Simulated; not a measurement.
# What other settings do to the phonons of NaCdCl3 (model cell, started as cubic perovskite with Cd in the octahedra)

Aim: a phonon run on NaCdCl3 (model cell, started as cubic perovskite with Cd in the octahedra) at the usual settings, then tests of other inputs against it.

Main program and level: unnamed code; DFT r2SCAN, scalar-relativistic, plane waves, PAW; PAW set soft_1.

The structure was built from a prototype and need not be the compound's stable phase.

## Step 1: Set-up

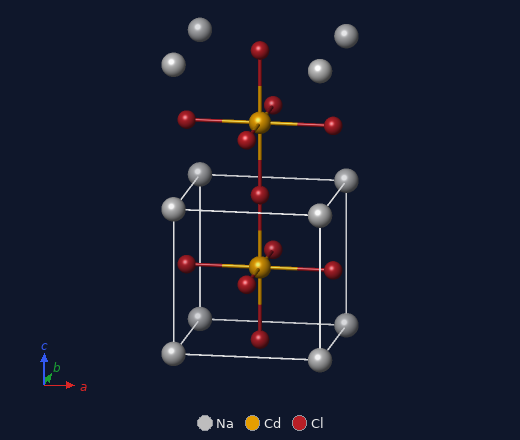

The cell as given, slightly off an axis (sodium light grey, cadmium orange, chlorine red). 1×1×2 cells are drawn. Some periodic images of atoms are drawn too.

Structure file:

```cif
data_structure
_symmetry_space_group_name_H-M 'P 1'
_symmetry_Int_Tables_number 1
_cell_length_a 5.1696
_cell_length_b 5.1696
_cell_length_c 5.1696
_cell_angle_alpha 90.000
_cell_angle_beta 90.000
_cell_angle_gamma 90.000
_cell_volume 138.16
loop_
_atom_site_label
_atom_site_type_symbol
_atom_site_fract_x
_atom_site_fract_y
_atom_site_fract_z
_atom_site_occupancy
Na1 Na 0.00000 0.00000 0.00000 1
Cd2 Cd 0.50000 0.50000 0.50000 1
Cl3 Cl 0.50000 0.50000 0.00000 1
Cl4 Cl 0.50000 0.00000 0.50000 1
Cl5 Cl 0.00000 0.50000 0.50000 1
```

## Step 2: Linear response at the zone centre

The cell comes from relaxations at this level that are not shown. The zone centre comes first: it holds the modes that light can see, as far as symmetry allows. The response to a homogeneous field gives the Born charges and the dielectric tensor.

input.yaml reads:

```yaml
crystal:
  lattice:
    - [5.169590516, 0.0, 0.0]
    - [0.0, 5.169590516, 0.0]
    - [0.0, 0.0, 5.169590516]
  atoms:
    - { symbol: Na, position: [0.0, 0.0, 0.0] }
    - { symbol: Cd, position: [0.5, 0.5, 0.5] }
    - { symbol: Cl, position: [0.5, 0.5, 0.0] }
    - { symbol: Cl, position: [0.5, 0.0, 0.5] }
    - { symbol: Cl, position: [0.0, 0.5, 0.5] }
kpoints:
  mp_grid: { grid: [6, 6, 6] }
hamiltonian:
  xc: r2scan
  pseudopotentials: { kind: paw, paw: { folder: soft_1 } }
scf:
  occupations: { method: fixed }
output:
  eigenvalues: true
phonons:
  method: dfpt
  dielectric: true
  rigid_motions: translations
```

Started as:

```bash
$ dft run input.yaml --threads 4 --pin off --max-ram 16384MiB --backend cpu --events-out ev --progress --plain --runs-dir out
```

Numbers of over 12 decimals in the logs are rounded to 6 here.

The log of the run:

```text
Engine: dft, aarch64-unknown-linux-gnu
Pseudopotentials: kind: paw
Pseudopotential: Na, paw, valence charge 9, recommended cutoff 500 eV (meta_gga), soft_1/Na.paw
Pseudopotential: Cd, paw, valence charge 20, recommended cutoff 500 eV (meta_gga), soft_1/Cd.paw
Pseudopotential: Cl, paw, valence charge 7, recommended cutoff 500 eV (meta_gga), soft_1/Cl.paw
Functional definition: r2SCAN
  parameter k0 = 0.174
  parameter k1 = 0.065
  parameter a1 = 4.9479
  exchange = r2scan_x(k0 = k0, k1 = k1, a1 = a1)
  correlation = r2scan_c
Crystal: 5 atoms, lattice volume = 138.156 Å³
Basis set: ecut = 500 eV, 3431 PW (Γ), exchange–correlation on 400×400×400 points (1000 copies of the dense FFT grid, shifted against one another)
Bands: 30, of which v1, the nominal top of the filled ones, is band 25 counted from 1 (24 counted from 0)
Symmetry: 48 space group operations
k-points: 80 of 216 (irreducible under 2 space group operations, time reversal used)
Non-local potential: Na, projectors of the file, l = 0: 3, l = 1: 2, l = 2: 1
Non-local potential: Cd, projectors of the file, l = 0: 3, l = 1: 2, l = 2: 2, l = 3: 1
Non-local potential: Cl, projectors of the file, l = 0: 2, l = 1: 2, l = 2: 1
PAW form: soft (Blöchl's): semilocal exchange-correlation on the pseudo side does not see the compensation charge
PAW frozen core: Na, regenerated for the run's functional (the file was generated under x = pbe(κ = 0.804, μ = 0.219515), c = pbe(β = 0.066725))
PAW frozen core: Cd, regenerated for the run's functional (the file was generated under x = pbe(κ = 0.804, μ = 0.219515), c = pbe(β = 0.066725))
PAW frozen core: Cl, regenerated for the run's functional (the file was generated under x = pbe(κ = 0.804, μ = 0.219515), c = pbe(β = 0.066725))
PAW one-centre angular grid: Na, 302 points (default); XC on 317 of its mesh's 2451 points in the sphere
PAW one-centre angular grid: Cd, 590 points (default); XC on 160 Gauss nodes
PAW one-centre angular grid: Cl, 302 points (default); XC on 160 Gauss nodes
Initial density: superposition of atomic densities (chi_scale 0.1, normalization cell, long waves kept (reshape's long-wave potential 0.01 eV rms))
Initial wavefunctions: pseudopotential atomic-orbital guess
Functional: x = r2scan, c = r2scan; τ floored in thin density (d = 2e-4 eV/Å³)
SCF iter   1: F=—  HF=-13016.865731 eV  |F-HF|=—  |Δ(HF+E_count)|=         —  Δρ=6.69e-2  dr2=5.35e0  dr2_τ=1.29e-2  ethr=3.10e-3  ⟨swp⟩=5.0  Hψ=8768  notcnv=0  defer=225
preconditioner: auto → Resta (q_TF=auto, 2.303 Å⁻¹)  ε∞=3.0  [insulator: Δε(μ)=1.446 eV  Ē_g=12.932 eV  n_scr=26 (ndim 8)  ℏωp=18.4 eV  f_vac=0.056  ε∞_Penn≈3.0]
SCF iter   2: F=—  HF=-13014.963367 eV  |F-HF|=—  |Δ(HF+E_count)|=    1.90e0  Δρ=1.90e-2  dr2=4.72e-1  dr2_τ=7.40e-2  ethr=3.10e-3  ⟨swp⟩=3.0  Hψ=5516  notcnv=0  defer=226
SCF iter   3: F=—  HF=-13014.886473 eV  |F-HF|=—  |Δ(HF+E_count)|=   7.69e-2  Δρ=7.00e-3  dr2=6.16e-2  dr2_τ=2.14e-3  ethr=9.44e-4  ⟨swp⟩=3.0  Hψ=4269  notcnv=0  defer=238
SCF iter   4: F=—  HF=-13014.892054 eV  |F-HF|=—  |Δ(HF+E_count)|=   5.58e-3  Δρ=1.23e-3  dr2=2.48e-3  dr2_τ=1.50e-4  ethr=1.23e-4  ⟨swp⟩=3.0  Hψ=4956  notcnv=0  defer=238
SCF iter   5: F=—  HF=-13014.893210 eV  |F-HF|=—  |Δ(HF+E_count)|=   1.16e-3  Δρ=4.20e-4  dr2=1.85e-4  dr2_τ=1.23e-5  ethr=4.95e-6  ⟨swp⟩=3.0  Hψ=4242  notcnv=0  defer=238
SCF iter   6: F=—  HF=-13014.893395 eV  |F-HF|=—  |Δ(HF+E_count)|=   1.86e-4  Δρ=6.57e-5  dr2=5.60e-6  dr2_τ=7.85e-7  ethr=3.70e-7  ⟨swp⟩=2.0  Hψ=4136  notcnv=0  defer=238
SCF iter   7: F=—  HF=-13014.893410 eV  |F-HF|=—  |Δ(HF+E_count)|=   1.47e-5  Δρ=1.33e-5  dr2=2.93e-7  dr2_τ=2.12e-8  ethr=1.12e-8  ⟨swp⟩=2.0  Hψ=3971  notcnv=0  defer=232
SCF iter   8: F=—  HF=-13014.893415 eV  |F-HF|=—  |Δ(HF+E_count)|=   5.18e-6  Δρ=4.47e-6  dr2=2.99e-8  dr2_τ=2.76e-9  ethr=5.87e-10  ⟨swp⟩=2.0  Hψ=4071  notcnv=0  defer=206
SCF iter   9: F=—  HF=-13014.893415 eV  |F-HF|=—  |Δ(HF+E_count)|=   1.26e-8  Δρ=8.06e-7  dr2=9.55e-10  dr2_τ=1.81e-10  ethr=5.99e-11  ⟨swp⟩=2.0  Hψ=3996  notcnv=0  defer=206
SCF iter  10: F=-13014.893415 eV  HF=-13014.893415 eV  |F-HF|=7.28e-11  |Δ(HF+E_count)|=   1.06e-9  Δρ=1.64e-7  dr2=5.25e-11  dr2_τ=2.21e-12  ethr=1.00e-12  ⟨swp⟩=16.9  Hψ=17495  notcnv=0
SCF 1 converged in 10 iterations: F = -13014.893415 eV  dr2 = 5.25e-11
  greatest PAW one-centre occupation: 1.002 electrons in one spin orbital (limit 2), on the Na atom at site 0 (counted from 0), in its partial waves of l = 0
DFPT response loops at Γ: preconditioner auto → none (the input reference at scf.mixing.eps_inf says where Resta's filter doesn't serve); β = 0.50; Broyden in place of MSR1
── the response to a field inside a basis, on 6×6×6 k-points: an SCF that follows is theirs, and a resumed run solves both again ──
Bands: 26, of which v1, the nominal top of the filled ones, is band 25 counted from 1 (24 counted from 0)
k-points: 10 of 216
Initial density: handed on by an earlier stage of this run
Initial wavefunctions: pseudopotential atomic-orbital guess (no wavefunctions were taken with the density)
Eigensolver: Dense (10 Hₖ)
SCF iter   1: F=—  HF=-13014.847143 eV  |F-HF|=—  |Δ(HF+E_count)|=         —  Δρ=3.01e-4  dr2=2.48e-5  dr2_τ=2.67e-5  ethr=1.00e-1
preconditioner: auto → Resta (q_TF=auto, 2.303 Å⁻¹)  ε∞=4.1  [insulator: Δε(μ)=3.124 eV  Ē_g=10.524 eV  n_scr=26 (ndim 8)  ℏωp=18.4 eV  f_vac=0.219  ε∞_Penn≈4.1]
SCF iter   2: F=—  HF=-13014.847170 eV  |F-HF|=—  |Δ(HF+E_count)|=   2.69e-5  Δρ=1.58e-4  dr2=6.65e-6  dr2_τ=2.14e-6  ethr=4.97e-8
SCF iter   3: F=—  HF=-13014.847181 eV  |F-HF|=—  |Δ(HF+E_count)|=   1.09e-5  Δρ=1.43e-5  dr2=2.25e-7  dr2_τ=2.63e-8  ethr=1.33e-8
SCF iter   4: F=-13014.847181 eV  HF=-13014.847181 eV  |F-HF|=1.32e-8  |Δ(HF+E_count)|=   8.51e-8  Δρ=4.44e-6  dr2=3.98e-8  dr2_τ=2.07e-9  ethr=4.51e-10
SCF 1 converged in 4 iterations: F = -13014.847181 eV  dr2 = 3.98e-8
DFPT response loops at Γ: mixed as the last ones told, above
SCF converged after 10 iterations
Free energy (F): -13014.893415 eV
Harris-Foulkes:  -13014.893415 eV  (|F-HF|=7.28e-11)
Internal energy: -13014.893415 eV  (E = F + TS)
E sigma→0 (E₀):  -13014.893415 eV
Fermi energy:    1.932138 eV
--- Per-component energies (eV) ---
  E_band       = -918.343983
  E_kinetic    = 1011.273441
  E_local      = -7014.424055  (includes V_loc(G=0)·N_el)
  E_nonlocal   = 496.725281
  E_hartree    = 2951.079679
  E_xc         = -493.621832
  E_vxc        = -651.433693  (∫ρ·V_xc dr)
  E_paw        = -6423.840109  (= ΣΔE_a)
  E_vpaw       = -702.340896  (= ΣTr[D̂ρ^β])
  E_aug_tail   = 0.000003  (compensation charges beyond the density's cutoff)
  E_vtau       = 39.696793  (kinetic-family band-sum trace: ∫τ·v_τ [+ j·A + Jᵃ·Aᵃ] dr)
  E_ewald      = -3541.085570
  E_core_change = -1.000252  (= ΣΔE_core)
  E_smearing   = -0.000000  (= −TS)
  E_closure    = 0.000000  (closes the sum)
  Σ components = -13014.893415   (vs F -13014.893415, Δ=0.00e0)
--- Band table (eV; the first three rows and the last of 80) ---
  k-point 0: bands = [... 21 lower, 0.9713, 1.1072, 1.1072, 1.1072, 4.5247, 6.4476, 10.4231, 10.4231, ... 1 higher]
  k-point 1: bands = [... 21 lower, 0.9469, 0.9469, 1.0846, 1.0846, 5.0534, 6.7244, 10.2286, 10.7348, ... 1 higher]
  k-point 2: bands = [... 21 lower, 0.8648, 0.8648, 1.0646, 1.0646, 6.2813, 7.4458, 9.5548, 11.2896, ... 1 higher]
  k-point 79: bands = [... 21 lower, 1.6157, 1.6157, 1.9321, 1.9321, 7.3886, 9.0814, 9.0814, 9.0814, ... 1 higher]
--- Phonons (Γ-DFPT): 4 representative perturbations + reference, on 80 of 216 k-points (Σ response iterations 26) ---
  k mesh reduced under 2 symmetry operations, with k and −k counted as one. Each operation leaves every solved perturbation unchanged. A smaller set is not considered because the functional reads the kinetic-energy density
  ASR residual: 1.758e-5 → 0.000e0 eV/Å²; symmetrization residual: 1.007e-5 eV/Å²
  ASR residual per site (eV/Å²): 1.76e-5 1.55e-5 1.48e-5 1.48e-5 1.48e-5
  Γ frequencies (cm⁻¹): -92.78 -92.78 -92.78 0.00 0.00 0.00 11.13 11.13 11.13 75.55 75.55 75.55 266.84 266.84 266.84
  ε∞ (high-frequency dielectric tensor):
        2.899139     0.000000     0.000000
        0.000000     2.899139     0.000000
        0.000000     0.000000     2.899139
  softest optical mode at Γ: -92.78 cm⁻¹; the repairs (sum rule, projections) moved no ω² at Γ by more than (1.41 cm⁻¹)²
  Born effective charges Z* (e; rows j = field, columns β = displacement):
    site 0:
         1.27911    0.00000    0.00000
         0.00000    1.27911    0.00000
         0.00000    0.00000    1.27911
    site 1:
         2.59235   -0.00000   -0.00000
        -0.00000    2.59235    0.00000
         0.00000    0.00000    2.59235
    site 2:
        -0.86197    0.00000    0.00000
        -0.00000   -0.86197    0.00000
         0.00000    0.00000   -2.14752
    site 3:
        -0.86197    0.00000    0.00000
         0.00000   -2.14752    0.00000
         0.00000    0.00000   -0.86197
    site 4:
        -2.14752   -0.00000   -0.00000
        -0.00000   -0.86197    0.00000
         0.00000    0.00000   -0.86197
  Z* charge neutrality: 1.273e-4 e pre-enforcement
  solved inside a basis spanned on kpoints, on 6×6×6 k-points, its susceptibility summed on 10×10×10: ε∞ is read to err by 7.2e-3, Z* by 2.2e-2 e (field_mesh: kpoints solves on kpoints); Z* is corrected for what the basis lacks
  optical modes at Γ without the LO–TO term, one row a degenerate level:
      ω (cm⁻¹)  modes    IR ((D/Å)²/amu)
        -92.78      3             9.1441
         11.13      3             0.0000
         75.55      3             1.8902
        266.84      3             9.9343
  optical modes at Γ + LO–TO along q̂ = [1.0000, 0.0000, 0.0000]:
      ω (cm⁻¹)  modes    IR ((D/Å)²/amu)
        -92.78      2             6.0961
         11.13      3             0.0000
         12.42      1             0.5802
         75.55      2             1.2602
        110.38      1             1.5315
        266.84      2             6.6229
        305.27      1             4.8778
  optical modes at Γ + LO–TO along q̂ = [0.0000, 1.0000, 0.0000]:
      ω (cm⁻¹)  modes    IR ((D/Å)²/amu)
        -92.78      2             6.0961
         11.13      3             0.0000
         12.42      1             0.5802
         75.55      2             1.2602
        110.38      1             1.5315
        266.84      2             6.6229
        305.27      1             4.8778
  optical modes at Γ + LO–TO along q̂ = [0.0000, 0.0000, 1.0000]:
      ω (cm⁻¹)  modes    IR ((D/Å)²/amu)
        -92.78      2             6.0961
         11.13      3             0.0000
         12.42      1             0.5802
         75.55      2             1.2602
        110.38      1             1.5315
        266.84      2             6.6229
        305.27      1             4.8778
```

Wall time 4.8 min (4 threads of Arm Neoverse V2, shared host); peak memory 14 GiB; 19 min of CPU time.

This step gave:

* gap on the k-mesh: 2.593 eV
* volume per atom: 27.63 Å³
* sum-rule residual before enforcement: 1.76e-5 eV/Å²
* miss of the charge sum rule: 1.27e-4 e
* estimated error of the dielectric tensor: 0.007210
* estimated error of the Born charges: 0.02189 e
* point group: m-3m
* highest optical mode at the zone centre (no LO-TO term): 266.8 cm⁻¹
* lowest optical zone-centre mode: -92.78 cm⁻¹
* mean high-frequency dielectric constant: 2.899
* largest Born charge (third of the trace): 2.592 e
* top of the zone-centre spectrum with the field: 305.3 cm⁻¹

Without the LO-TO term. Patterns of degenerate modes are one choice out of their space. Modes at Γ, with each element's share of the kinetic energy (negative means imaginary):

```csv
mode,frequency (cm⁻¹),symmetry,Na %,Cd %,Cl %
1,-92.8,T1u,77,0,23
2,-92.8,T1u,77,0,23
3,-92.8,T1u,77,0,23
4,0.0,acoustic,10,47,44
5,0.0,acoustic,10,46,44
6,0.0,acoustic,10,46,44
7,11.1,T2u,0,0,100
8,11.1,T2u,0,0,100
9,11.1,T2u,0,0,100
10,75.5,T1u,13,42,45
11,75.5,T1u,13,42,45
12,75.5,T1u,13,42,45
13,266.8,T1u,0,12,88
14,266.8,T1u,0,12,88
15,266.8,T1u,0,12,88
```

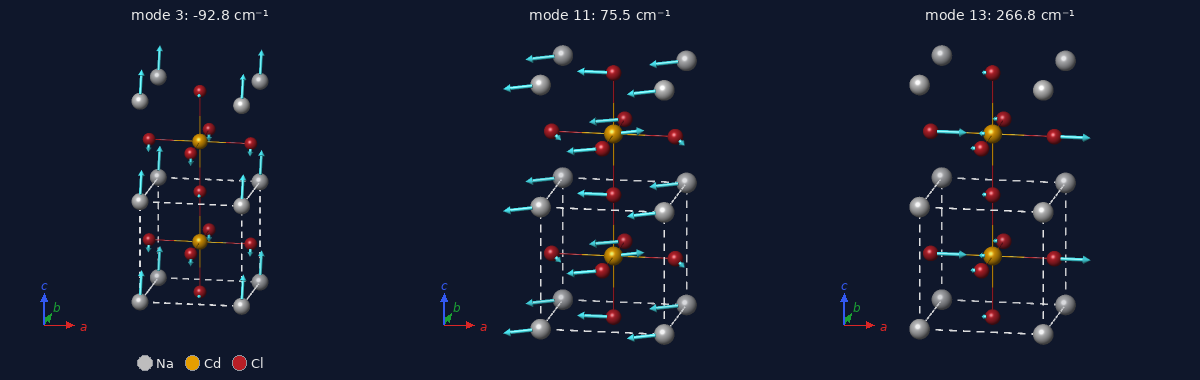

Displacement patterns of modes 3, 11 and 13 at Γ; arrows are exaggerated. 1×1×2 cells are drawn. Some periodic images of atoms are drawn too.

Before it was imposed, the acoustic sum rule was missed by 1.8e-5 eV/Å² and the charge sum rule by 1.3e-4 e. Small misses are needed for a sound result but don't prove that mesh and cutoff are converged. The lowest optical mode is imaginary, 92.8i cm⁻¹, so the energy falls along it.

## Step 3: The dispersion

Stability and thermal properties need the whole zone. Linear response on a 2×2×2 q mesh gives force constants as far as a supercell of that size would, and the tensors from the zone-centre run are typed in so that the long-range dipole term is interpolated apart.

input.yaml, the sections that differ from step 2:

```yaml
phonons:
  method: dfpt
  qmesh: [2, 2, 2]
  temperatures: { t_max: 1000, t_step: 50 }
  qpath:
    path:
      - [[0.0, 0.0, 0.0], [0.0, 0.5, 0.0], [0.5, 0.5, 0.0], [0.0, 0.0, 0.0], [0.5, 0.5, 0.5], [0.0, 0.5, 0.0]]
      - [[0.5, 0.5, 0.5], [0.5, 0.5, 0.0]]
    npoints: 10
  non_analytic_term:
    high_frequency_dielectric_tensor: [[2.8991, 0.0, 0.0], [0.0, 2.8991, 0.0], [0.0, 0.0, 2.8991]]
    born_effective_charges:
      - { species: Na, tensor: [[1.2791, 0.0, 0.0], [0.0, 1.2791, 0.0], [0.0, 0.0, 1.2791]] }
      - { species: Cd, tensor: [[2.5923, 0.0, 0.0], [0.0, 2.5923, 0.0], [0.0, 0.0, 2.5923]] }
      - { species: Cl, tensor: [[-0.862, 0.0, 0.0], [0.0, -0.862, 0.0], [0.0, 0.0, -2.1475]] }
      - { species: Cl, tensor: [[-0.862, 0.0, 0.0], [0.0, -2.1475, 0.0], [0.0, 0.0, -0.862]] }
      - { species: Cl, tensor: [[-2.1475, 0.0, 0.0], [0.0, -0.862, 0.0], [0.0, 0.0, -0.862]] }
    source: "zone-centre run at this cell"
# crystal, kpoints, hamiltonian, scf, output: as in step 2
```

The log of the run:

```text
[...]
Crystal: 5 atoms, lattice volume = 138.156 Å³
Basis set: ecut = 500 eV, 3431 PW (Γ), exchange–correlation on 400×400×400 points (1000 copies of the dense FFT grid, shifted against one another)
Bands: 30, of which v1, the nominal top of the filled ones, is band 25 counted from 1 (24 counted from 0)
Symmetry: 48 space group operations
k-points: 80 of 216 (irreducible under 2 space group operations, time reversal used)
[...]
SCF iter   1: F=—  HF=-13016.865731 eV  |F-HF|=—  |Δ(HF+E_count)|=         —  Δρ=6.69e-2  dr2=5.35e0  dr2_τ=1.29e-2  ethr=3.10e-3  ⟨swp⟩=5.0  Hψ=8768  notcnv=0  defer=225
[...]
SCF iter  11: F=-13014.893415 eV  HF=-13014.893415 eV  |F-HF|=5.46e-12  |Δ(HF+E_count)|=  8.00e-11  Δρ=2.79e-8  dr2=1.37e-12  dr2_τ=5.51e-14  ethr=1.00e-12  ⟨swp⟩=15.7  Hψ=15916  notcnv=0
SCF 1 converged in 11 iterations: F = -13014.893415 eV  dr2 = 1.37e-12
[...]
NSCF: frozen V_eff on 20 k-points
[...]
SCF converged after 11 iterations
Free energy (F): -13014.893415 eV
[...]
Internal energy: -13014.893415 eV  (E = F + TS)
E sigma→0 (E₀):  -13014.893415 eV
Fermi energy:    1.932141 eV
[...]
--- Band table (eV; the first three rows and the last of 80) ---
  k-point 0: bands = [... 21 lower, 0.9713, 1.1072, 1.1072, 1.1072, 4.5247, 6.4476, 10.4231, 10.4231, ... 1 higher]
  k-point 1: bands = [... 21 lower, 0.9469, 0.9469, 1.0846, 1.0846, 5.0534, 6.7244, 10.2286, 10.7348, ... 1 higher]
  k-point 2: bands = [... 21 lower, 0.8648, 0.8648, 1.0646, 1.0646, 6.2813, 7.4458, 9.5548, 11.2896, ... 1 higher]
  k-point 79: bands = [... 21 lower, 1.6157, 1.6157, 1.9321, 1.9321, 7.3886, 9.0814, 9.0814, 9.0814, ... 1 higher]
[...]
ASR residual: 6.859e-5 → 0.000e0 eV/Å²; symmetrization residual: 1.035e-5 eV/Å²
  ASR residual per site (eV/Å²): 6.86e-5 1.77e-5 1.73e-5 1.73e-5 1.73e-5
[...]
--- Phonons (arbitrary-q DFPT): 4 irreducible q on the 2×2×2 mesh ---
  q = [0.0000, 0.0000, 0.0000] (star 1, of the zone-centre solve; hermiticity 2.65e-6, symmetrization 4.70e-8): -92.78 -92.78 -92.78 -0.00 0.00 0.00 11.13 11.13 11.13 75.55 75.55 75.55 266.84 266.84 266.84
  q = [0.0000, 0.0000, -0.5000] (star 3, 9 solved perturbations in 504 linear systems a pass and spin channel, the states on 64 of 216 k-point pairs; hermiticity 2.11e-6, symmetrization 8.87e-12): -84.42 -84.42 -23.05 -23.05 28.94 57.66 61.61 61.61 63.51 63.51 88.58 144.57 266.08 266.08 277.09
[...]
sum rule: each row above includes the acoustic sum rule's correction from the zone centre's row sums; it moved no ω² by more than (0.90 cm⁻¹)²
  mesh force constants: q→R imaginary residual 3.98e-18; ASR residual 6.859e-5 → 0.000e0 eV/Å²; symmetrization residual 8.882e-15 eV/Å²
  interpolated dispersion: 63 rows × 15 modes
  density of states and harmonic sums: on the 12×12×12 q-mesh, interpolated from the force constants of a 2×2×2 supercell (with the dipole–dipole term of supplied tensors)
  largest difference from the sums on the solved wave vectors: F 1.57e-1 eV, S 2.01e-4 and C_V 5.11e-5 eV/K
  zero-point energy: 0.086093 eV/cell   skipped modes (ω ≤ 0): 416, of them read as no rigid motion or as one in doubt: 413 (5.010e0 modes/cell left out, lowest -92.78 cm⁻¹)   left out of the sums: 3.34e-1 of the cell's modes: C_V's classical limit lies that fraction below 3 k_B per atom; for a crystal, a wire or a layer, F and S can be off by more, and a phonons.interpolated_qmesh denser along its periods is the remedy for the sampling
```

Run time: 16 min. Hardware: 4 threads; peak memory 14 GiB; 64 min of CPU time.

Numbers from this step:

```
sum-rule residual before enforcement                    : 6.86e-5 eV/Å²
lowest frequency on the path                            : -92.78 cm⁻¹
highest frequency on the path or at a solved wavevector : 318.1 cm⁻¹
lowest mode on the q mesh (acoustic modes at Γ apart)   : -92.78 cm⁻¹
```

Frequencies (cm⁻¹) solved at each irreducible wavevector; negative means imaginary. Frequencies by wavevector, by row:

```
q in reciprocal lattice units  star  mode 1  mode 2  mode 3  mode 4  mode 13  mode 14  mode 15
                        0 0 0     1   -92.8   -92.8   -92.8       0    266.8    266.8    266.8
                     0 0 -0.5     3   -84.4   -84.4   -23.1   -23.1    266.1    266.1    277.1
                  0 -0.5 -0.5     3   -88.7   -84.7   -84.7   -71.7    174.8    265.5    298.7
               -0.5 -0.5 -0.5     1   -88.9   -88.9   -88.9   -86.3    173.9    173.9    318.1
```

Symmetry leaves 4 wavevectors to solve. The lowest mode among them, the acoustic zeros apart, lies at Γ and is imaginary, 92.8i cm⁻¹, so the energy falls along it.

[end of part 1 of 2]

[Logs are printed without paths, hosts, clocks, repeated set-up lines and the standing remarks that a program may print on its own settings, such as how far it seeks lower states.]

[Hosts, paths, dates, database ids (printed as entryN), source tags and the programs' standing remarks are cut or masked in the printed files.]
